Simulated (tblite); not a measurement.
## Run report: C2F3 (charge +1), frequency calculation

The run: frequency calculation of C2F3, charge +1. Method and program: GFN2-xTB harmonic vibrations, gas phase (tblite 0.8.0).

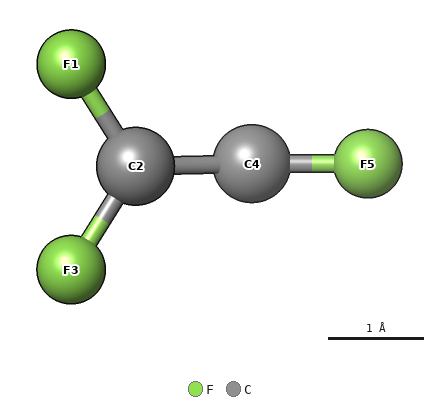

Figure 1. The input geometry (ball-and-stick view, seen at a tilt; atoms are numbered from 1 in the order of the input). Bond lengths as drawn: C–C 1.34 Å and C–F 1.22 to 1.28 Å.

The input
```
{"job": {"kind": "ir", "xc": "GFN2-xTB", "basis": "xTB"}, "charge": 1, "multiplicity": 1}
F     -0.088663     2.576779    -1.068572
C     -0.275540     1.412040    -0.562598
F     -1.496988     1.018090    -0.541232
C      0.737714     0.556036    -0.388114
F      1.610682    -0.017074     0.246353
```

The first line tells a small driver script what to run in tblite; the rest is the geometry in Å.

Machine: 1 CPU thread, shared host.

Command:
```bash
OMP_NUM_THREADS=1 python <driver script> task.json out
```

The program's output
```
mode    cm-1     km/mol
  1      99.1      4.19
  2     216.5     12.54
  3     428.1     11.09
  4     496.8     44.44
  5     528.8      2.41
  6     834.7      3.90
  7    1274.9    363.64
  8    1283.2    186.75
  9    1919.6     71.82
ZPE 42.359  H(298)-E 57.733  G(298)-E -32.244 kJ/mol  S 301.78 J/(mol K)
```

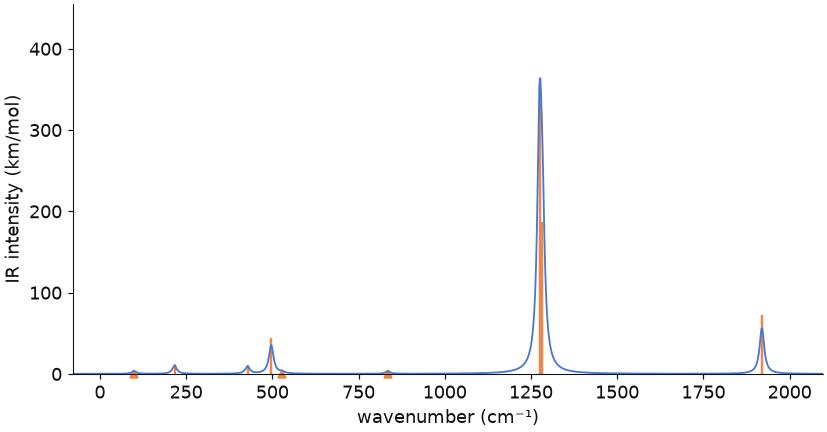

Figure 2. Harmonic infrared spectrum, unscaled: sticks (degenerate modes added up, dark ones marked on the axis) with a Lorentzian envelope of 16 cm⁻¹ full width, scaled to the tallest stick. 9 modes from 99 to 1920 cm⁻¹, none imaginary. The strongest line is at 1275 cm⁻¹ (364 km/mol). All modes, in cm⁻¹ (km/mol): 99 (4.2), 216 (12.5), 428 (11.1), 497 (44), 529 (2.4), 835 (3.9), 1275 (364), 1283 (187), 1920 (72).

Summary

| quantity | value |
| --- | --- |
| outcome | converged |
| total energy | −483.3970 eV |
| zero-point energy | 10.1240 kcal/mol |
| peak memory | 0.49 GiB |

Timing: the GFN2-xTB harmonic vibrations run behind this (5 atoms in its input) took 0.09 s of wall time on one thread of Arm Neoverse V1. The machine was shared, so the time is rough.
